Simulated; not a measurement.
Nudged elastic band, with input and output: BNH5F

BNH5F, computed with RKS B3LYP/def2-SVP.

It belongs to a series of runs on one base structure; here: band between the two ends.

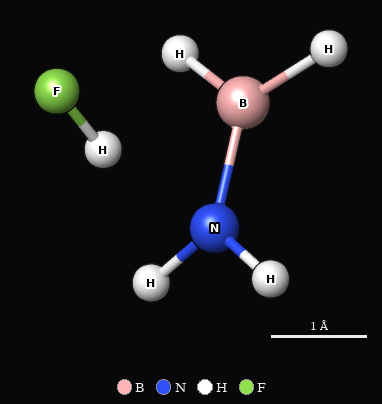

*The input geometry (ball-and-stick view, seen at a tilt).*

Bond lengths as drawn: B–H 1.20 Å, B–N 1.41 Å, F–H 0.94 Å and H–N 1.02 Å.

## Key numbers

| quantity | value |
| --- | --- |
| outcome | converged |
| highest image above the start | 0.437 eV |
| highest image above the end | 1.356 eV |
| hardware | 1 thread of Intel Xeon @ 2.50GHz (Skylake/Cascade Lake), 32 GiB of memory available, shared host |
| wall time | 3 min |
| peak memory | 0.14 GiB |

## Remarks

Whether the highest image is a saddle point, and of what order, was not checked.

## The input
```yaml
crystal:
  periodic: [false, false, false]
  atoms:
    - { symbol: B, position_ang: [0.040049, -0.302802, 0.227475] }
    - { symbol: "N", position_ang: [0.020202, -0.16155, 1.62669] }
    - { symbol: H, position_ang: [-0.812194, -0.335588, 2.182838] }
    - { symbol: H, position_ang: [0.868341, -0.114581, 2.184294] }
    - { symbol: H, position_ang: [1.095047, -0.22065, -0.345007] }
    - { symbol: H, position_ang: [-0.999297, -0.496192, -0.346863] }
    - { symbol: F, position_ang: [-0.33335, 2.530507, 0.826973] }
    - { symbol: H, position_ang: [-0.224297, 1.699257, 1.247301] }
basis:
  gaussian: { orbitals: def2-SVP }
hamiltonian:
  xc: b3lyp
neb:
  order_check: false
  images: 7
  f_tol: 0.05
  max_iterations: 60
  spring: 0.5
  final_atoms:
    - { symbol: B, position_ang: [0.02359051, 0.39195753, 0.08985864] }
    - { symbol: "N", position_ang: [-0.1143455, 0.21692012, 1.75372514] }
    - { symbol: H, position_ang: [-0.36094772, -0.74366691, 2.00398621] }
    - { symbol: H, position_ang: [0.76711485, 0.45480415, 2.21693755] }
    - { symbol: H, position_ang: [0.93931925, -0.37248065, -0.19873883] }
    - { symbol: H, position_ang: [-1.08696918, 0.06660159, -0.31905468] }
    - { symbol: F, position_ang: [0.32526353, 1.7428746, -0.06271161] }
    - { symbol: H, position_ang: [-0.83852474, 0.84139057, 2.11969857] }
  initial_path:
    images:
      - { positions_ang: [[0.040049, -0.302802, 0.227475], [0.020202, -0.16155, 1.62669], [-0.812194, -0.335588, 2.182838], [0.868341, -0.114581, 2.184294], [1.095047, -0.22065, -0.345007], [-0.999297, -0.496192, -0.346863], [-0.33335, 2.530507, 0.826973], [-0.224297, 1.699257, 1.247301]] }
      - { positions_ang: [[0.03104785, -0.23219212, 0.17245572], [0.01442046, -0.11599986, 1.6967531], [-0.82949405, -0.31187171, 2.24700102], [0.86917028, -0.00970953, 2.24675565], [1.0804648, -0.1733256, -0.40468502], [-1.00553897, -0.38090891, -0.40794722], [-0.30077461, 2.27634065, 0.74133867], [-0.20479476, 1.5460681, 1.31202907]] }
      - { positions_ang: [[0.0220467, -0.16158224, 0.11743644], [0.00863891, -0.07044973, 1.7668162], [-0.84679411, -0.28815542, 2.31116404], [0.86999957, 0.09516194, 2.30921731], [1.06588261, -0.12600121, -0.46436304], [-1.01178094, -0.26562583, -0.46903143], [-0.26819923, 2.02217429, 0.65570434], [-0.18529252, 1.3928792, 1.37675714]] }
      - { positions_ang: [[0.01304555, -0.09097236, 0.06241717], [0.00285737, -0.02489959, 1.8368793], [-0.86409416, -0.26443913, 2.37532706], [0.87082885, 0.2000334, 2.37167896], [1.05130041, -0.07867681, -0.52404106], [-1.01802291, -0.15034274, -0.53011565], [-0.23562384, 1.76800794, 0.57007001], [-0.16579028, 1.2396903, 1.44148521]] }
      - { positions_ang: [[0.0040444, -0.02036248, 0.00739789], [-0.00292417, 0.02065054, 1.9069424], [-0.88139421, -0.24072284, 2.43949009], [0.87165814, 0.30490487, 2.43414061], [1.03671821, -0.03135242, -0.58371908], [-1.02426488, -0.03505965, -0.59119986], [-0.20304845, 1.51384158, 0.48443567], [-0.14628804, 1.0865014, 1.50621328]] }
      - { positions_ang: [[0.00893093, 0.08271752, 0.02801308], [-0.0307795, 0.06971793, 1.86863809], [-0.75128259, -0.36645886, 2.33061412], [0.84552231, 0.34237969, 2.37983985], [1.01236847, -0.11663447, -0.48747402], [-1.03994095, -0.00964434, -0.52316357], [-0.07097046, 1.57109984, 0.34764885], [-0.31934721, 1.02522369, 1.6595846]] }
      - { positions_ang: [[0.01381745, 0.18579753, 0.04862826], [-0.05863484, 0.11878533, 1.83033377], [-0.62117097, -0.49219487, 2.22173815], [0.81938649, 0.37985451, 2.32553908], [0.98801873, -0.20191653, -0.39122896], [-1.05561703, 0.01577097, -0.45512727], [0.06110754, 1.62835809, 0.21086203], [-0.49240639, 0.96394598, 1.81295593]] }
      - { positions_ang: [[0.01870398, 0.28887753, 0.06924345], [-0.08649017, 0.16785272, 1.79202946], [-0.49105934, -0.61793089, 2.11286218], [0.79325067, 0.41732933, 2.27123831], [0.96366899, -0.28719859, -0.29498389], [-1.0712931, 0.04118628, -0.38709097], [0.19318553, 1.68561635, 0.07407521], [-0.66546556, 0.90266827, 1.96632725]] }
      - { positions_ang: [[0.02359051, 0.39195753, 0.08985864], [-0.1143455, 0.21692012, 1.75372514], [-0.36094772, -0.74366691, 2.00398621], [0.76711485, 0.45480415, 2.21693755], [0.93931925, -0.37248065, -0.19873883], [-1.08696918, 0.06660159, -0.31905468], [0.32526353, 1.7428746, -0.06271161], [-0.83852474, 0.84139057, 2.11969857]] }
```

Launch command:
```bash
dft run input.yaml --threads 1 --pin off --max-ram 2048MiB --backend cpu --events-out ev --progress --plain --runs-dir out
```

## Log
```
Engine: dft, x86_64-unknown-linux-gnu
Functional definition: B3LYP
  parameter a0 = 0.2
  parameter ax = 0.72
  parameter ac = 0.81
  exchange = (1 - a0 - ax)*slater_x + ax*b88_x + a0*exact_x
  correlation = (1 - ac)*vwn_rpa_c + ac*lyp_c
734 factors; integrals over basis functions are off by at most 3.7e-4 eV
mean field evaluation 1: about -4956.4953 eV, gradient 5.4e1 eV
mean field evaluation 2: about -4951.6918 eV, gradient 7.2e1 eV
mean field evaluation 4: about -4961.9400 eV, gradient 2.7e0 eV
mean field evaluation 8: about -4961.9521 eV, gradient 7.5e-3 eV
mean field -4961.95209790 eV, -182.3483762658 hartree, gradient 4.4e-5 eV, S^2 0.000000; 0 other end points of the search recorded, 0 dependent functions left out
the calculation of the forces begins
reference -4961.95230155 eV, -182.3483837500 hartree; 13, 13 occupied and 54, 54 virtual orbitals, 734 factors
734 factors; integrals over basis functions are off by at most 1.0e-3 eV
mean field evaluation 16: about -4962.8280 eV, gradient 4.3e0 eV
mean field -4962.87092556 eV, -182.3821425597 hartree, gradient 5.8e-5 eV, S^2 0.000000; 0 other end points of the search recorded, 0 dependent functions left out
[... from here on the field's lines of each further geometry are left out, up to the last ...]
NEB iter   1: max|band force component| = 5.441e0 eV/Å  barrier→ = 2.3168 eV  barrier← = 3.2357 eV  Δτ_max = 0.1964 Å  (199 SCF iters)
NEB iter   2: max|band force component| = 2.751e0 eV/Å  barrier→ = 0.9935 eV  barrier← = 1.9124 eV  Δτ_max = 0.2000 Å  (185 SCF iters)
NEB iter   3: max|band force component| = 2.826e0 eV/Å  barrier→ = 0.6052 eV  barrier← = 1.5240 eV  Δτ_max = 0.0992 Å  (185 SCF iters)
NEB iter   4: max|band force component| = 1.464e0 eV/Å  barrier→ = 0.4514 eV  barrier← = 1.3702 eV  Δτ_max = 0.1935 Å  (170 SCF iters)
NEB iter   5: max|band force component| = 1.225e0 eV/Å  barrier→ = 0.4254 eV  barrier← = 1.3443 eV  Δτ_max = 0.0948 Å  (170 SCF iters)
NEB iter   6: max|band force component| = 5.280e-1 eV/Å  barrier→ = 0.3946 eV  barrier← = 1.3134 eV  Δτ_max = 0.0409 Å  (162 SCF iters)
NEB iter   7: max|band force component| = 5.315e-1 eV/Å  barrier→ = 0.3616 eV  barrier← = 1.2804 eV  Δτ_max = 0.0205 Å  (163 SCF iters)
NEB iter   8: max|band force component| = 7.007e-1 eV/Å  barrier→ = 0.3520 eV  barrier← = 1.2708 eV  CI = image 3  Δτ_max = 0.0412 Å  (154 SCF iters)
NEB iter   9: max|band force component| = 4.681e-1 eV/Å  barrier→ = 0.4055 eV  barrier← = 1.3244 eV  CI = image 3  Δτ_max = 0.0628 Å  (157 SCF iters)
NEB iter  10: max|band force component| = 2.387e-1 eV/Å  barrier→ = 0.4403 eV  barrier← = 1.3591 eV  CI = image 3  Δτ_max = 0.0130 Å  (164 SCF iters)
NEB iter  11: max|band force component| = 1.010e-1 eV/Å  barrier→ = 0.4380 eV  barrier← = 1.3568 eV  CI = image 3  Δτ_max = 0.0101 Å  (151 SCF iters)
NEB iter  12: max|band force component| = 5.902e-2 eV/Å  barrier→ = 0.4372 eV  barrier← = 1.3561 eV  CI = image 3  Δτ_max = 0.0109 Å  (142 SCF iters)
the calculation of the forces begins
reference -4962.85389375 eV, -182.3815166522 hartree; 13, 13 occupied and 54, 54 virtual orbitals, 734 factors
734 factors; integrals over basis functions are off by at most 9.4e-4 eV
mean field evaluation 672: about -4961.5153 eV, gradient 2.8e-4 eV
mean field -4961.51525197 eV, -182.3323224742 hartree, gradient 4.4e-5 eV, S^2 0.000000; 1 other end points of the search recorded, 0 dependent functions left out
the calculation of the forces begins
reference -4961.51545922 eV, -182.3323300904 hartree; 13, 13 occupied and 54, 54 virtual orbitals, 734 factors
NEB iter  13: max|band force component| = 3.333e-2 eV/Å  barrier→ = 0.4368 eV  barrier← = 1.3557 eV  CI = image 3  Δτ_max = 0.0000 Å  (315 SCF iters)
```

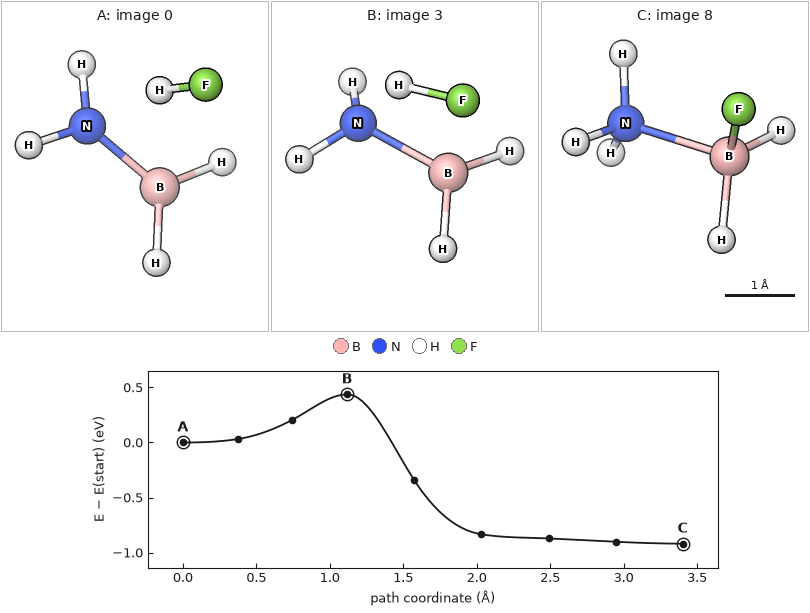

*Images of the last band (counted from 0; ball-and-stick, seen at a tilt) above the energy along the path; the line is a cubic interpolation that uses the forces.*

The highest image is number 3, 0.437 eV above the start and 1.356 eV above the end (the climbing image); the end lies 0.919 eV below the start. The path is 3.40 Å long. The band converged in 13 iterations.

```
Total energy: -4961.51545922 eV, -182.3323300904 hartree
Atom 0 at    -0.010172     0.086854     0.242462 Å, force    -0.006279     0.024220     0.005474 eV/Å
Atom 1 at    -0.014325     0.077909     1.756836 Å, force     0.017740    -0.016368     0.006468 eV/Å
Atom 2 at    -0.798789    -0.365600     2.229023 Å, force     0.001346     0.000162    -0.002558 eV/Å
Atom 3 at     0.858824    -0.141315     2.230968 Å, force    -0.008417    -0.005684     0.004992 eV/Å
Atom 4 at     1.067219    -0.031619    -0.282368 Å, force    -0.001760    -0.005820     0.000753 eV/Å
Atom 5 at    -1.016894    -0.305502    -0.289397 Å, force     0.003103    -0.003338     0.000810 eV/Å
Atom 6 at    -0.241778     1.859175     0.367521 Å, force    -0.002997    -0.006161     0.009824 eV/Å
Atom 7 at    -0.189583     1.418499     1.348656 Å, force    -0.002737     0.012987    -0.025763 eV/Å
Dipole moment:     0.031776    -0.256531     0.645932 e Å
this run last wrote the band of iteration 13 to [file]
```

## The last band as extended XYZ (Å, eV, eV/Å)
```
8
Properties=species:S:1:pos:R:3:forces:R:3 image=0 energy=-4961.95210
B     0.0400   -0.3028    0.2275    0.0006  -0.0068   0.0088
N     0.0202   -0.1615    1.6267    0.0002   0.0000   0.0071
H    -0.8122   -0.3356    2.1828    0.0068   0.0008  -0.0134
H     0.8683   -0.1146    2.1843   -0.0067  -0.0008  -0.0131
H     1.0950   -0.2207   -0.3450   -0.0032   0.0026   0.0049
H    -0.9993   -0.4962   -0.3469    0.0025   0.0034   0.0048
F    -0.3333    2.5305    0.8270    0.0011  -0.0084   0.0008
H    -0.2243    1.6993    1.2473   -0.0012   0.0094   0.0001
8
Properties=species:S:1:pos:R:3:forces:R:3 image=1 energy=-4961.92106
B     0.0276   -0.2086    0.2635    0.0062  -0.0688   0.0036
N     0.0204   -0.1669    1.6741    0.0137  -0.0566  -0.0243
H    -0.8044   -0.3932    2.2217   -0.0040   0.0063  -0.0039
H     0.8753   -0.1721    2.2223   -0.0009   0.0074  -0.0004
H     1.0790   -0.0936   -0.3080    0.0076  -0.0541  -0.0068
H    -1.0159   -0.3697   -0.3110    0.0064  -0.0538  -0.0067
F    -0.3095    2.3518    0.6104   -0.0222   0.1677   0.0648
H    -0.2180    1.6507    1.2307   -0.0070   0.0519  -0.0263
8
Properties=species:S:1:pos:R:3:forces:R:3 image=2 energy=-4961.74591
B     0.0115   -0.0805    0.2750    0.0360  -0.3274   0.0717
N     0.0073   -0.0721    1.7122    0.0435  -0.2819  -0.0776
H    -0.8039   -0.3870    2.2346   -0.0160  -0.0111   0.0273
H     0.8714   -0.1642    2.2365    0.0168  -0.0091   0.0322
H     1.0706   -0.0299   -0.2901    0.0125  -0.0456   0.0003
H    -1.0224   -0.3058   -0.2944    0.0027  -0.0479   0.0006
F    -0.2734    2.0826    0.4647   -0.0593   0.4436   0.1330
H    -0.2065    1.5552    1.2653   -0.0362   0.2794  -0.1875
8
Properties=species:S:1:pos:R:3:forces:R:3 image=3 energy=-4961.51525
B    -0.0102    0.0869    0.2425   -0.0063   0.0242   0.0055
N    -0.0143    0.0779    1.7568    0.0177  -0.0164   0.0065
H    -0.7988   -0.3656    2.2290    0.0013   0.0002  -0.0026
H     0.8588   -0.1413    2.2310   -0.0084  -0.0057   0.0050
H     1.0672   -0.0316   -0.2824   -0.0018  -0.0058   0.0008
H    -1.0169   -0.3055   -0.2894    0.0031  -0.0033   0.0008
F    -0.2418    1.8592    0.3675   -0.0030  -0.0062   0.0098
H    -0.1896    1.4185    1.3487   -0.0027   0.0130  -0.0258
8
Properties=species:S:1:pos:R:3:forces:R:3 image=4 energy=-4962.29245
B    -0.0289    0.2450    0.1524   -0.0948   0.7979  -0.4558
N    -0.0272    0.1671    1.7696   -0.0574   0.3938   0.0386
H    -0.8075   -0.3163    2.2179   -0.0192   0.1982  -0.0611
H     0.8478   -0.0975    2.2252   -0.0278   0.1935  -0.0567
H     1.0671   -0.0516   -0.2769   -0.0154  -0.0564   0.0102
H    -1.0085   -0.3202   -0.2880    0.0270  -0.0497   0.0115
F    -0.2222    1.7423    0.1804    0.0726  -0.5431  -0.8625
H    -0.1661    1.2296    1.6231    0.1150  -0.9343   1.3756
8
Properties=species:S:1:pos:R:3:forces:R:3 image=5 energy=-4962.78539
B    -0.0257    0.3296    0.0844   -0.0047   0.0505  -0.0476
N    -0.0437    0.2039    1.7709   -0.0143   0.0288  -0.0028
H    -0.8161   -0.3415    2.1576    0.0066   0.0007  -0.0312
H     0.8317   -0.1106    2.1930    0.0025  -0.0008  -0.0291
H     1.0820   -0.0610   -0.2565   -0.0034  -0.0172   0.0074
H    -0.9804   -0.3325   -0.2975    0.0072  -0.0160   0.0070
F    -0.2061    1.7180   -0.0441    0.0079  -0.0251  -0.1642
H    -0.1872    1.1925    1.9959   -0.0018  -0.0210   0.2605
8
Properties=species:S:1:pos:R:3:forces:R:3 image=6 energy=-4962.82356
B    -0.0005    0.3589    0.0781   -0.0013   0.0045  -0.0041
N    -0.0736    0.2212    1.7699    0.0007   0.0060  -0.0027
H    -0.7090   -0.5166    2.0791    0.0181  -0.0184  -0.0058
H     0.8421    0.0615    2.1945    0.0052   0.0218  -0.0019
H     1.0602   -0.1734   -0.2242   -0.0061  -0.0189   0.0021
H    -1.0146   -0.2145   -0.3025   -0.0104   0.0138   0.0058
F    -0.0213    1.7424   -0.1027    0.0220   0.0002  -0.0080
H    -0.4288    1.1190    2.1115   -0.0281  -0.0091   0.0145
8
Properties=species:S:1:pos:R:3:forces:R:3 image=7 energy=-4962.85368
B     0.0190    0.3777    0.0853   -0.0009   0.0013   0.0008
N    -0.0973    0.2191    1.7600    0.0005   0.0011  -0.0001
H    -0.5534   -0.6559    2.0272    0.0234  -0.0169  -0.0028
H     0.8183    0.2587    2.2138    0.0007   0.0289  -0.0002
H     1.0156   -0.2751   -0.2038   -0.0108  -0.0189  -0.0008
H    -1.0485   -0.0772   -0.3128   -0.0102   0.0180   0.0029
F     0.1592    1.7536   -0.0836    0.0238  -0.0001  -0.0007
H    -0.6583    0.9975    2.1176   -0.0265  -0.0132   0.0008
8
Properties=species:S:1:pos:R:3:forces:R:3 image=8 energy=-4962.87093
B     0.0236    0.3920    0.0899    0.0011   0.0032  -0.0009
N    -0.1143    0.2169    1.7537   -0.0035  -0.0029   0.0069
H    -0.3609   -0.7437    2.0040    0.0042   0.0054  -0.0016
H     0.7671    0.4548    2.2169   -0.0060   0.0017  -0.0046
H     0.9393   -0.3725   -0.1987   -0.0038   0.0009   0.0009
H    -1.0870    0.0666   -0.3191    0.0028   0.0023   0.0017
F     0.3253    1.7429   -0.0627    0.0007  -0.0057   0.0009
H    -0.8385    0.8414    2.1197    0.0044  -0.0050  -0.0033
```
